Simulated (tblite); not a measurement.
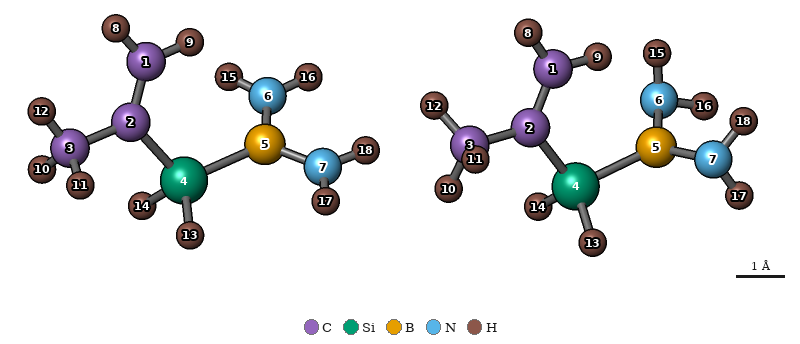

Two geometries of C$_{3}$H$_{11}$BN$_{2}$Si, drawn at one scale. One is the start of a relaxation, the other its converged end. The picture is a ball-and-stick view, seen at a tilt.

Level of theory: GFN2-xTB geometry optimisation, gas phase (tblite 0.8.0). 

Question: Which of the two is the end point?

Answer: The left one is the relaxed one. The largest move after the best rigid fit is that of H18, 1.05 Å. Largest moves by element: H 1.05 Å, N 0.43 Å, Si 0.25 Å, C 0.21 Å, B 0.19 Å. Among the contacts that change: B5–N6 1.513 → 1.405 Å, N7–H17 1.060 → 1.003 Å, N6–H16 1.048 → 1.007 Å, C2–Si4 1.864 → 1.903 Å. Bond angles that change, for instance: B5–N7–H17 105.0° → 123.3°, B5–N6–H16 105.6° → 123.5°, B5–N6–H15 112.5° → 123.7°. Groups turn about C2–C3 by about 40°. Over 97 geometry steps the energy falls by 178.4 kJ/mol.

Timing: the GFN2-xTB geometry optimisation behind this (18 atoms in its input) needed 0.73 s of wall time on one thread of Arm Neoverse V1, with a peak memory of 0.18 GiB. The host was shared with other jobs.
